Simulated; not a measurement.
## Li27CO2: geometry relaxation (part 1 of 5)

The run: geometry relaxation of Li27CO2 (slab, 30 atoms in the cell). Method and program: DFT PBEsol, scalar-relativistic, plane waves, PAW, no spin polarisation.

The input holds or restrains some coordinates. It belongs to a series of runs on one base structure; here: end point A relaxed.

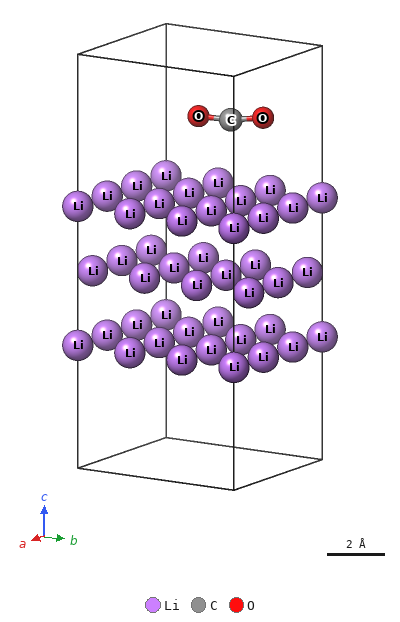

Fig. 1: The structure as given in the input (ball-and-stick view of the cell of the calculation, with the vacuum cut short, seen slightly off an axis). An atom can appear more than once, as a periodic image.

### The input
```yaml
crystal:
  lattice:
    - [10.47, 0.0, 0.0]
    - [5.235, 7.403408, 0.0]
    - [0.0, 0.0, 15.935605]
  atoms:
    - { symbol: Li, position: [0.0, 0.0, 0.0627526] }
    - { symbol: Li, position: [0.3333333, 0.0, 0.0627526] }
    - { symbol: Li, position: [0.6666667, 0.0, 0.0627526] }
    - { symbol: Li, position: [0.0, 0.3333333, 0.0627526] }
    - { symbol: Li, position: [0.3333333, 0.3333333, 0.0627526] }
    - { symbol: Li, position: [0.6666667, 0.3333333, 0.0627526] }
    - { symbol: Li, position: [0.0, 0.6666667, 0.0627526] }
    - { symbol: Li, position: [0.3333333, 0.6666667, 0.0627526] }
    - { symbol: Li, position: [0.6666667, 0.6666667, 0.0627526] }
    - { symbol: Li, position: [-0.1666667, 0.3333333, 0.2176135] }
    - { symbol: Li, position: [0.1666667, 0.3333333, 0.2176135] }
    - { symbol: Li, position: [0.5, 0.3333333, 0.2176135] }
    - { symbol: Li, position: [-0.1666667, 0.6666667, 0.2176135] }
    - { symbol: Li, position: [0.1666667, 0.6666667, 0.2176135] }
    - { symbol: Li, position: [0.5, 0.6666667, 0.2176135] }
    - { symbol: Li, position: [-0.1666667, 1.0, 0.2176135] }
    - { symbol: Li, position: [0.1666667, 1.0, 0.2176135] }
    - { symbol: Li, position: [0.5, 1.0, 0.2176135] }
    - { symbol: Li, position: [0.0, 0.0, 0.3724744] }
    - { symbol: Li, position: [0.3333333, 0.0, 0.3724744] }
    - { symbol: Li, position: [0.6666667, 0.0, 0.3724744] }
    - { symbol: Li, position: [0.0, 0.3333333, 0.3724744] }
    - { symbol: Li, position: [0.3333333, 0.3333333, 0.3724744] }
    - { symbol: Li, position: [0.6666667, 0.3333333, 0.3724744] }
    - { symbol: Li, position: [0.0, 0.6666667, 0.3724744] }
    - { symbol: Li, position: [0.3333333, 0.6666667, 0.3724744] }
    - { symbol: Li, position: [0.6666667, 0.6666667, 0.3724744] }
    - { symbol: C, position: [0.2272702, 0.5432002, 0.5393962] }
    - { symbol: O, position: [0.1401427, 0.7007959, 0.5456715] }
    - { symbol: O, position: [0.3143976, 0.3856045, 0.5456715] }
basis:
  ecutwfc: 420.0
kpoints:
  mp_grid: { grid: [2, 2, 1] }
hamiltonian:
  xc: pbesol
scf:
  occupations: { method: gaussian, width: 0.15 }
  lower_state_search: "off"
relax:
  f_tol: 0.03
  max_steps: 60
  adjacent_minimum: "off"
  constraints: [{ sites: [0, 1, 2, 3, 4, 5, 6, 7, 8] }]
output:
  write_density: true
  write_potential: true
  elf: true
  volumetric_format: npy
```

Command:
```bash
dft run input.yaml --threads 2 --pin off --max-ram 5120MiB --backend cpu --events-out ev --progress --plain --runs-dir out
```

### What the program printed
```
Engine: dft, x86_64-unknown-linux-gnu
Pseudopotentials: kind: paw
Pseudopotential: Li, paw, valence charge 3, recommended cutoff 420 eV (normal), Li.paw
Pseudopotential: C, paw, valence charge 4, recommended cutoff 420 eV (normal), C.paw
Pseudopotential: O, paw, valence charge 6, recommended cutoff 420 eV (normal), O.paw
Functional definition: PBEsol
  exchange = pbesol_x
  correlation = pbesol_c
Crystal: 30 atoms, lattice volume = 1235.227 Å³
Basis set: ecut = 420 eV, 24153 PW (Γ), exchange–correlation on 144×128×216 points (8 copies of the dense FFT grid, shifted against one another)
Bands: 79, of which v1, the nominal top of the filled ones, is band 49 counted from 1 (48 counted from 0)
Symmetry: 1 space group operations
Space group: P1 (ITA 1), of the structure as read, at distance tolerance 1.1e-4 Å
k-points: 4
Non-local potential: Li, projectors of the file, l = 0: 3, l = 1: 2, l = 2: 1
Non-local potential: C, projectors of the file, l = 0: 2, l = 1: 2, l = 2: 1
Non-local potential: O, projectors of the file, l = 0: 2, l = 1: 2, l = 2: 1
PAW form: soft (Blöchl's): semilocal exchange-correlation on the pseudo side does not see the compensation charge
PAW frozen core: C, regenerated for the run's functional, and the local potential with it (the file was generated under x = pbe(κ = 0.804, μ = 0.2195149727645171), c = pbe(β = 0.06672455060314922))
PAW frozen core: O, regenerated for the run's functional, and the local potential with it (the file was generated under x = pbe(κ = 0.804, μ = 0.2195149727645171), c = pbe(β = 0.06672455060314922))
PAW one-centre angular grid: Li, 110 points (default); XC on 64 Gauss nodes
PAW one-centre angular grid: C, 110 points (default); XC on 64 Gauss nodes
PAW one-centre angular grid: O, 110 points (default); XC on 64 Gauss nodes
Initial density: superposition of atomic densities (neutral atoms: chi_scale 0, normalization atom), corrected by the library's trained network
Initial wavefunctions: pseudopotential atomic-orbital guess
Functional: x = pbesol(κ = 0.804, μ = 0.12345679012345678), c = pbesol(β = 0.046)
SCF iter   1: F=—  HF=-6843.000264 eV  |F-HF|=—  |Δ(HF+E_count)|=         —  Δρ=3.43e-3  dr2=4.88e-1  ethr=1.77e-3  ⟨swp⟩=13.5  Hψ=2211  notcnv=0  defer=1
preconditioner: auto → LDOS  [metal: Δε(μ)=0.088 eV  Ē_g=3.877 eV  σ=0.150 eV  W_gap=0.32  n_scr=118 (ndim 8)  ℏωp=5.9 eV  f_vac=0.375  D(μ)=18.12/eV (n_scr^D=92)  β→1.0]
SCF iter   2: F=—  HF=-6842.911800 eV  |F-HF|=—  |Δ(HF+E_count)|=   8.85e-2  Δρ=2.08e-3  dr2=9.27e-2  ethr=5.03e-4  ⟨swp⟩=2.2  Hψ=488  notcnv=0  defer=47
SCF iter   3: F=—  HF=-6842.900469 eV  |F-HF|=—  |Δ(HF+E_count)|=   1.13e-2  Δρ=8.79e-4  dr2=1.84e-2  ethr=9.55e-5  ⟨swp⟩=2.5  Hψ=448  notcnv=0  defer=34
SCF iter   4: F=—  HF=-6842.898707 eV  |F-HF|=—  |Δ(HF+E_count)|=   1.76e-3  Δρ=8.64e-4  dr2=8.90e-3  ethr=1.90e-5  ⟨swp⟩=3.0  Hψ=306  notcnv=0  defer=34
SCF iter   5: F=—  HF=-6842.896727 eV  |F-HF|=—  |Δ(HF+E_count)|=   1.98e-3  Δρ=1.24e-4  dr2=5.07e-4  ethr=9.18e-6  ⟨swp⟩=2.0  Hψ=305  notcnv=0  defer=35
SCF iter   6: F=—  HF=-6842.896738 eV  |F-HF|=—  |Δ(HF+E_count)|=   1.06e-5  Δρ=4.42e-5  dr2=5.05e-5  ethr=5.23e-7  ⟨swp⟩=2.0  Hψ=377  notcnv=0  defer=39
SCF iter   7: F=-6842.896744 eV  HF=-6842.896746 eV  |F-HF|=1.86e-6  |Δ(HF+E_count)|=   8.45e-6  Δρ=1.45e-5  dr2=4.42e-6  ethr=2.32e-8  ⟨swp⟩=11.8  Hψ=2098  notcnv=0
SCF 1 converged in 7 iterations: F = -6842.896744 eV  dr2 = 4.42e-6
  greatest PAW one-centre occupation: 0.999 electrons in one spin orbital (limit 2), on the Li atom at site 20 (counted from 0), in its partial waves of l = 0
relax step   1: F+E_penalty+E_count = -6842.89674413 eV  Δ(F+E_penalty+E_count) = +0.000e0 eV  max|allowed force component| = 5.020e-1 eV/Å  Δτ_max = 0.0000 Å  (7 SCF iters, dr2 threshold 2.25e-5 eV, accepted)
Initial density: handed on by an earlier stage of this run
Initial wavefunctions: those handed on with the density
iter 1 solved again at ethr=9.97e-4 eV; its pass at ethr=3.10e-3 eV (dr2=9.67e-1 eV) is discarded
SCF iter   1: F=—  HF=-6843.072450 eV  |F-HF|=—  |Δ(HF+E_count)|=         —  Δρ=3.25e-3  dr2=9.61e-1  ethr=9.97e-4  ⟨swp⟩=1.0  Hψ=1094  notcnv=0  defer=69
preconditioner: auto → LDOS  [metal: Δε(μ)=0.086 eV  Ē_g=3.974 eV  σ=0.150 eV  W_gap=0.30  n_scr=118 (ndim 8)  ℏωp=5.9 eV  f_vac=0.372  D(μ)=23.96/eV (n_scr^D=138)  β→1.0]
SCF iter   2: F=—  HF=-6842.983156 eV  |F-HF|=—  |Δ(HF+E_count)|=   8.93e-2  Δρ=1.28e-3  dr2=6.30e-2  ethr=9.91e-4  ⟨swp⟩=2.0  Hψ=305  notcnv=0  defer=69
SCF iter   3: F=—  HF=-6842.981301 eV  |F-HF|=—  |Δ(HF+E_count)|=   1.86e-3  Δρ=8.52e-4  dr2=1.58e-2  ethr=6.49e-5  ⟨swp⟩=2.0  Hψ=424  notcnv=0  defer=68
SCF iter   4: F=—  HF=-6842.979653 eV  |F-HF|=—  |Δ(HF+E_count)|=   1.65e-3  Δρ=6.50e-4  dr2=5.75e-3  ethr=1.63e-5  ⟨swp⟩=2.0  Hψ=280  notcnv=0  defer=68
SCF iter   5: F=—  HF=-6842.978680 eV  |F-HF|=—  |Δ(HF+E_count)|=   9.73e-4  Δρ=1.83e-4  dr2=5.53e-4  ethr=5.93e-6  ⟨swp⟩=2.0  Hψ=280  notcnv=0  defer=68
SCF iter   6: F=—  HF=-6842.978635 eV  |F-HF|=—  |Δ(HF+E_count)|=   4.50e-5  Δρ=3.78e-5  dr2=5.32e-5  ethr=5.70e-7  ⟨swp⟩=2.0  Hψ=337  notcnv=0  defer=68
SCF iter   7: F=-6842.978641 eV  HF=-6842.978643 eV  |F-HF|=2.27e-6  |Δ(HF+E_count)|=   8.47e-6  Δρ=1.29e-5  dr2=4.43e-6  ethr=1.62e-8  ⟨swp⟩=11.8  Hψ=2091  notcnv=0
SCF 2 converged in 7 iterations: F = -6842.978641 eV  dr2 = 4.43e-6
  greatest PAW one-centre occupation: 0.999 electrons in one spin orbital (limit 2), on the Li atom at site 14 (counted from 0), in its partial waves of l = 0
relax step   2: F+E_penalty+E_count = -6842.97864091 eV  Δ(F+E_penalty+E_count) = -8.190e-2 eV  max|allowed force component| = 5.468e-1 eV/Å  Δτ_max = 0.1949 Å  (7 SCF iters, dr2 threshold 1.57e-5 eV, accepted)
iter 1 solved again at ethr=1.30e-3 eV; its pass at ethr=3.10e-3 eV (dr2=1.26e0 eV) is discarded
SCF iter   1: F=—  HF=-6843.140443 eV  |F-HF|=—  |Δ(HF+E_count)|=         —  Δρ=4.33e-3  dr2=1.26e0  ethr=1.30e-3  ⟨swp⟩=1.0  Hψ=1146  notcnv=0  defer=63
preconditioner: auto → LDOS  [metal: Δε(μ)=0.089 eV  Ē_g=3.991 eV  σ=0.150 eV  W_gap=0.32  n_scr=118 (ndim 8)  ℏωp=5.9 eV  f_vac=0.379  D(μ)=25.92/eV (n_scr^D=154)  β→1.0]
SCF iter   2: F=—  HF=-6843.026790 eV  |F-HF|=—  |Δ(HF+E_count)|=   1.14e-1  Δρ=2.07e-3  dr2=1.22e-1  ethr=1.30e-3  ⟨swp⟩=2.0  Hψ=285  notcnv=0  defer=63
SCF iter   3: F=—  HF=-6843.029682 eV  |F-HF|=—  |Δ(HF+E_count)|=   2.89e-3  Δρ=2.50e-3  dr2=9.01e-2  ethr=1.25e-4  ⟨swp⟩=2.5  Hψ=338  notcnv=0  defer=61
SCF iter   4: F=—  HF=-6843.015077 eV  |F-HF|=—  |Δ(HF+E_count)|=   1.46e-2  Δρ=8.84e-4  dr2=1.48e-2  ethr=9.29e-5  ⟨swp⟩=2.0  Hψ=312  notcnv=0  defer=61
SCF iter   5: F=—  HF=-6843.013171 eV  |F-HF|=—  |Δ(HF+E_count)|=   1.91e-3  Δρ=1.69e-4  dr2=8.52e-4  ethr=1.52e-5  ⟨swp⟩=2.0  Hψ=379  notcnv=0  defer=67
SCF iter   6: F=—  HF=-6843.013161 eV  |F-HF|=—  |Δ(HF+E_count)|=   9.69e-6  Δρ=6.45e-5  dr2=9.62e-5  ethr=8.79e-7  ⟨swp⟩=2.0  Hψ=329  notcnv=0  defer=67
[...]
  greatest PAW one-centre occupation: 1.000 electrons in one spin orbital (limit 2), on the Li atom at site 14 (counted from 0), in its partial waves of l = 0
relax step   3: F+E_penalty+E_count = -6843.01316895 eV  Δ(F+E_penalty+E_count) = -3.453e-2 eV  max|allowed force component| = 6.395e-1 eV/Å  Δτ_max = 0.1825 Å  (8 SCF iters, dr2 threshold 1.87e-5 eV, accepted)
preconditioner: auto → LDOS  [metal: Δε(μ)=0.037 eV  Ē_g=3.966 eV  σ=0.150 eV  W_gap=0.14  n_scr=118 (ndim 8)  ℏωp=5.9 eV  f_vac=0.378  D(μ)=25.39/eV (n_scr^D=154)  β→1.0]
relax step   4: F+E_penalty+E_count = -6843.02563039 eV  Δ(F+E_penalty+E_count) = -1.246e-2 eV  max|allowed force component| = 1.673e0 eV/Å  Δτ_max = 0.1888 Å  (6 SCF iters, dr2 threshold 1.00e-4 eV, accepted)
preconditioner: auto → LDOS  [metal: Δε(μ)=0.056 eV  Ē_g=4.012 eV  σ=0.150 eV  W_gap=0.21  n_scr=118 (ndim 8)  ℏωp=5.9 eV  f_vac=0.373  D(μ)=23.21/eV (n_scr^D=130)  β→1.0]
  greatest PAW one-centre occupation: 1.000 electrons in one spin orbital (limit 2), on the Li atom at site 12 (counted from 0), in its partial waves of l = 0
relax step   5: F+E_penalty+E_count = -6843.10300030 eV  Δ(F+E_penalty+E_count) = -7.737e-2 eV  max|allowed force component| = 5.169e-1 eV/Å  Δτ_max = 0.1896 Å  (6 SCF iters, dr2 threshold 1.00e-4 eV, accepted)
preconditioner: auto → LDOS  [metal: Δε(μ)=0.032 eV  Ē_g=3.976 eV  σ=0.150 eV  W_gap=0.12  n_scr=118 (ndim 8)  ℏωp=5.9 eV  f_vac=0.373  D(μ)=22.21/eV (n_scr^D=122)  β→1.0]
  greatest PAW one-centre occupation: 1.000 electrons in one spin orbital (limit 2), on the Li atom at site 22 (counted from 0), in its partial waves of l = 0
relax step   6: F+E_penalty+E_count = -6843.11219310 eV  Δ(F+E_penalty+E_count) = -9.193e-3 eV  max|allowed force component| = 5.323e-1 eV/Å  Δτ_max = 0.1900 Å  (7 SCF iters, dr2 threshold 2.55e-5 eV, accepted)
preconditioner: auto → LDOS  [metal: Δε(μ)=0.041 eV  Ē_g=3.979 eV  σ=0.150 eV  W_gap=0.15  n_scr=118 (ndim 8)  ℏωp=5.9 eV  f_vac=0.371  D(μ)=22.29/eV (n_scr^D=122)  β→1.0]
relax step   7: F+E_penalty+E_count = -6843.12712769 eV  Δ(F+E_penalty+E_count) = -1.493e-2 eV  max|allowed force component| = 1.340e-1 eV/Å  Δτ_max = 0.0961 Å  (6 SCF iters, dr2 threshold 2.70e-5 eV, accepted)
preconditioner: auto → LDOS  [metal: Δε(μ)=0.047 eV  Ē_g=3.982 eV  σ=0.150 eV  W_gap=0.18  n_scr=118 (ndim 8)  ℏωp=5.9 eV  f_vac=0.371  D(μ)=22.47/eV (n_scr^D=122)  β→1.0]
relax step   8: F+E_penalty+E_count = -6843.13032786 eV  Δ(F+E_penalty+E_count) = -3.200e-3 eV  max|allowed force component| = 1.312e-1 eV/Å  Δτ_max = 0.0710 Å  (7 SCF iters, dr2 threshold 1.14e-6 eV, accepted)
preconditioner: auto → LDOS  [metal: Δε(μ)=0.047 eV  Ē_g=3.979 eV  σ=0.150 eV  W_gap=0.18  n_scr=118 (ndim 8)  ℏωp=5.9 eV  f_vac=0.370  D(μ)=22.29/eV (n_scr^D=122)  β→1.0]
relax step   9: F+E_penalty+E_count = -6843.13293869 eV  Δ(F+E_penalty+E_count) = -2.611e-3 eV  max|allowed force component| = 3.067e-2 eV/Å  Δτ_max = 0.1044 Å  (7 SCF iters, dr2 threshold 1.09e-6 eV, accepted)
preconditioner: auto → LDOS  [metal: Δε(μ)=0.047 eV  Ē_g=3.967 eV  σ=0.150 eV  W_gap=0.17  n_scr=118 (ndim 8)  ℏωp=5.9 eV  f_vac=0.369  D(μ)=21.78/eV (n_scr^D=118)  β→1.0]
relax step  10: F+E_penalty+E_count = -6843.13126862 eV  Δ(F+E_penalty+E_count) = +1.670e-3 eV  max|allowed force component| = 5.230e-1 eV/Å  Δτ_max = 0.1958 Å  (9 SCF iters, rejected (line search))
preconditioner: auto → LDOS  [metal: Δε(μ)=0.053 eV  Ē_g=3.980 eV  σ=0.150 eV  W_gap=0.20  n_scr=118 (ndim 8)  ℏωp=5.9 eV  f_vac=0.370  D(μ)=22.04/eV (n_scr^D=122)  β→1.0]
relax step  11: F+E_penalty+E_count = -6843.13377166 eV  Δ(F+E_penalty+E_count) = -8.330e-4 eV  max|allowed force component| = 9.836e-2 eV/Å  Δτ_max = 0.0366 Å  (9 SCF iters, accepted)
preconditioner: auto → LDOS  [metal: Δε(μ)=0.054 eV  Ē_g=3.975 eV  σ=0.150 eV  W_gap=0.20  n_scr=118 (ndim 8)  ℏωp=5.9 eV  f_vac=0.369  D(μ)=21.60/eV (n_scr^D=118)  β→1.0]
relax step  12: F+E_penalty+E_count = -6843.13652824 eV  Δ(F+E_penalty+E_count) = -2.757e-3 eV  max|allowed force component| = 2.032e-1 eV/Å  Δτ_max = 0.0976 Å  (9 SCF iters, accepted)
preconditioner: auto → LDOS  [metal: Δε(μ)=0.085 eV  Ē_g=3.962 eV  σ=0.150 eV  W_gap=0.31  n_scr=118 (ndim 8)  ℏωp=5.9 eV  f_vac=0.368  D(μ)=19.89/eV (n_scr^D=106)  β→1.0]
  greatest PAW one-centre occupation: 1.000 electrons in one spin orbital (limit 2), on the Li atom at site 13 (counted from 0), in its partial waves of l = 0
relax step  13: F+E_penalty+E_count = -6843.14264785 eV  Δ(F+E_penalty+E_count) = -6.120e-3 eV  max|allowed force component| = 5.936e-1 eV/Å  Δτ_max = 0.1467 Å  (6 SCF iters, dr2 threshold 4.13e-5 eV, accepted)
preconditioner: auto → LDOS  [metal: Δε(μ)=0.074 eV  Ē_g=3.949 eV  σ=0.150 eV  W_gap=0.27  n_scr=118 (ndim 8)  ℏωp=5.9 eV  f_vac=0.367  D(μ)=17.91/eV (n_scr^D=92)  β→1.0]
relax step  14: F+E_penalty+E_count = -6843.14318374 eV  Δ(F+E_penalty+E_count) = -5.359e-4 eV  max|allowed force component| = 9.815e-1 eV/Å  Δτ_max = 0.1570 Å  (6 SCF iters, dr2 threshold 1.00e-4 eV, accepted)
preconditioner: auto → LDOS  [metal: Δε(μ)=0.084 eV  Ē_g=3.960 eV  σ=0.150 eV  W_gap=0.31  n_scr=118 (ndim 8)  ℏωp=5.9 eV  f_vac=0.368  D(μ)=18.04/eV (n_scr^D=92)  β→1.0]
  greatest PAW one-centre occupation: 0.999 electrons in one spin orbital (limit 2), on the Li atom at site 13 (counted from 0), in its partial waves of l = 0
relax step  15: F+E_penalty+E_count = -6843.15296244 eV  Δ(F+E_penalty+E_count) = -9.779e-3 eV  max|allowed force component| = 7.123e-1 eV/Å  Δτ_max = 0.0431 Å  (5 SCF iters, dr2 threshold 1.00e-4 eV, accepted)
preconditioner: auto → LDOS  [metal: Δε(μ)=0.082 eV  Ē_g=3.970 eV  σ=0.150 eV  W_gap=0.30  n_scr=118 (ndim 8)  ℏωp=5.9 eV  f_vac=0.369  D(μ)=17.40/eV (n_scr^D=84)  β→1.0]
relax step  16: F+E_penalty+E_count = -6843.16545339 eV  Δ(F+E_penalty+E_count) = -1.249e-2 eV  max|allowed force component| = 3.572e-2 eV/Å  Δτ_max = 0.0747 Å  (5 SCF iters, dr2 threshold 1.00e-4 eV, accepted)
preconditioner: auto → LDOS  [metal: Δε(μ)=0.084 eV  Ē_g=3.969 eV  σ=0.150 eV  W_gap=0.31  n_scr=118 (ndim 8)  ℏωp=5.9 eV  f_vac=0.370  D(μ)=17.33/eV (n_scr^D=84)  β→1.0]
relax step  17: F+E_penalty+E_count = -6843.16547469 eV  Δ(F+E_penalty+E_count) = -2.130e-5 eV  max|allowed force component| = 3.434e-2 eV/Å  Δτ_max = 0.0000 Å  (5 SCF iters, accepted)
preconditioner: auto → LDOS  [metal: Δε(μ)=0.080 eV  Ē_g=3.964 eV  σ=0.150 eV  W_gap=0.30  n_scr=118 (ndim 8)  ℏωp=5.9 eV  f_vac=0.370  D(μ)=16.19/eV (n_scr^D=82)  β→1.0]
relax step  18: F+E_penalty+E_count = -6843.16598901 eV  Δ(F+E_penalty+E_count) = -5.143e-4 eV  max|allowed force component| = 7.660e-2 eV/Å  Δτ_max = 0.0976 Å  (8 SCF iters, accepted)
preconditioner: auto → LDOS  [metal: Δε(μ)=0.085 eV  Ē_g=3.968 eV  σ=0.150 eV  W_gap=0.31  n_scr=118 (ndim 8)  ℏωp=5.9 eV  f_vac=0.370  D(μ)=16.74/eV (n_scr^D=82)  β→1.0]
relax step  19: F+E_penalty+E_count = -6843.16754726 eV  Δ(F+E_penalty+E_count) = -1.558e-3 eV  max|allowed force component| = 8.814e-2 eV/Å  Δτ_max = 0.0390 Å  (5 SCF iters, dr2 threshold 5.42e-6 eV, accepted)
preconditioner: auto → LDOS  [metal: Δε(μ)=0.083 eV  Ē_g=3.968 eV  σ=0.150 eV  W_gap=0.30  n_scr=118 (ndim 8)  ℏωp=5.9 eV  f_vac=0.370  D(μ)=16.86/eV (n_scr^D=82)  β→1.0]
relax step  20: F+E_penalty+E_count = -6843.16791763 eV  Δ(F+E_penalty+E_count) = -3.704e-4 eV  max|allowed force component| = 3.800e-2 eV/Å  Δτ_max = 0.0163 Å  (5 SCF iters, dr2 threshold 7.77e-6 eV, accepted)
preconditioner: auto → LDOS  [metal: Δε(μ)=0.083 eV  Ē_g=3.970 eV  σ=0.150 eV  W_gap=0.30  n_scr=118 (ndim 8)  ℏωp=5.9 eV  f_vac=0.370  D(μ)=16.91/eV (n_scr^D=82)  β→1.0]
relax step  21: F+E_penalty+E_count = -6843.16833632 eV  Δ(F+E_penalty+E_count) = -4.187e-4 eV  max|allowed force component| = 3.565e-2 eV/Å  Δτ_max = 0.0508 Å  (8 SCF iters, accepted)
preconditioner: auto → LDOS  [metal: Δε(μ)=0.082 eV  Ē_g=3.967 eV  σ=0.150 eV  W_gap=0.30  n_scr=118 (ndim 8)  ℏωp=5.9 eV  f_vac=0.370  D(μ)=16.81/eV (n_scr^D=82)  β→1.0]
relax step  22: F+E_penalty+E_count = -6843.16840506 eV  Δ(F+E_penalty+E_count) = -6.874e-5 eV  max|allowed force component| = 2.133e-2 eV/Å  Δτ_max = 0.0197 Å  (7 SCF iters, accepted)
```

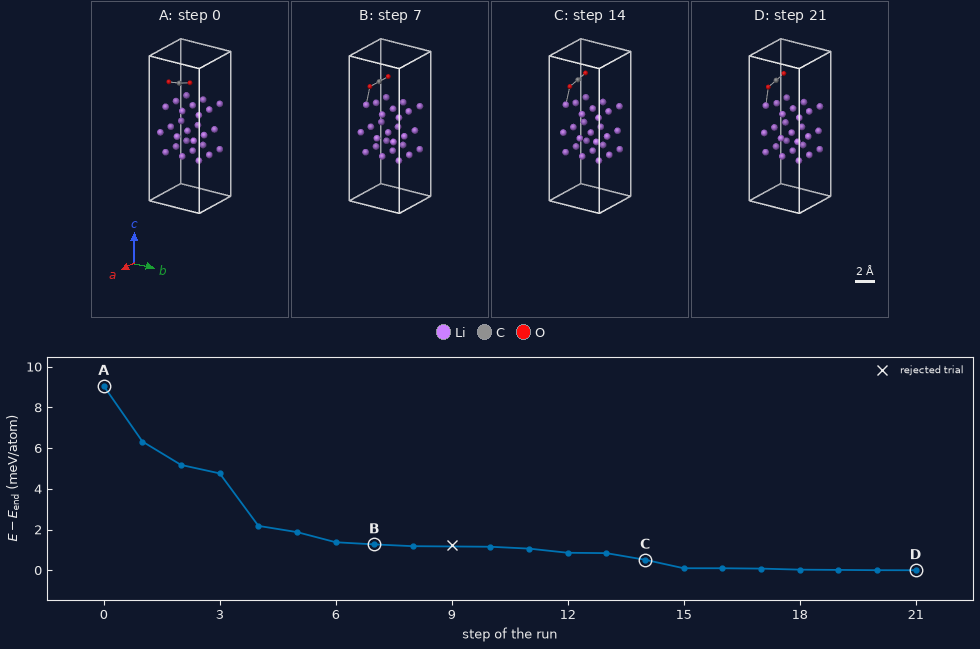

Fig. 2: Frames of the restrained relaxation (ball-and-stick view of the cell of the calculation, with the vacuum cut short (origin shifted), seen slightly off an axis) above the curves, on which the letters mark them (the first geometry is step 0 here and step 1 in the log).

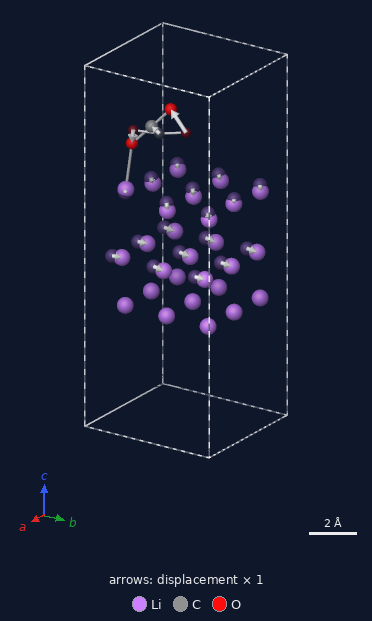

Fig. 3: Start (faint) and end (solid) with the displacements as white arrows, at true length (ball-and-stick view of the cell of the calculation, with the vacuum cut short (origin shifted), seen slightly off an axis). O29 moves most: 1.20 Å. By element the largest moves are O 1.20 Å, Li 0.50 Å, C 0.47 Å. The cell stays as it was. Among the contacts that change: Li23–O30 2.788 → 2.052 Å, C28–O29 1.174 → 1.161 Å. New near contacts form: Li23–O30 (2.79 → 2.05 Å). Among the angles that change: O29–C28–O30 170.2° → 178.5°. The energy falls by 9.1 meV per atom in 21 geometry steps. Largest force component: 0.5 eV/Å at the start, 0.021 eV/Å at the end. The line search rejected the trial step at point 9 (counted from 0) and went back. (Atoms are counted from 1 in the order of the input.)

Cost: the PBEsol relaxation behind this (30 atoms in its input) needed 3.8 min (wall time) on 2 threads of Intel Xeon Platinum 8375C (Ice Lake), with a peak memory of 1.9 GiB. The host was shared, and the program was a development build.
